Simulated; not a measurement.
# honeycomb AlAs monolayer: electron bands

Honeycomb AlAs monolayer; a = 4.039 Å in the plane. The plot shows bands calculated with the PBE functional (a plane-wave cutoff of 420 eV and 12 × 12 × 1 k-points). Zero is the top of the valence band.

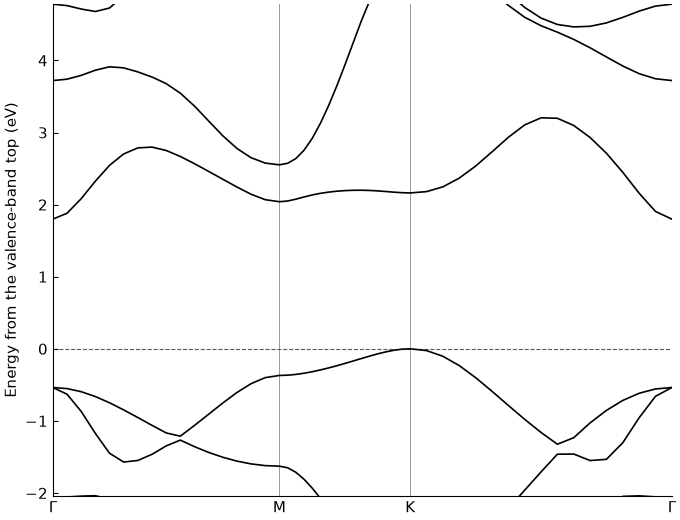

**Where on the path does the valence band peak?** At K.

**Where does the lowest empty state lie?** At Γ.

**Is the gap on this path direct, and how large is it?** Indirect, 1.80 eV; the smallest vertical gap is 2.16 eV.

PBE as a rule gives too small a gap, so the measured one is probably larger. The run leaves out spin–orbit coupling, which splits some of these bands by up to a few tenths of an eV.

Cost of the run (SCF, bands and DOS, PBE-D3(BJ), AlAs, 2 atoms, k-mesh 12×12×1, cutoff 420 eV): 6.4 s of wall time on 2 threads of Arm Neoverse V2, shared host.
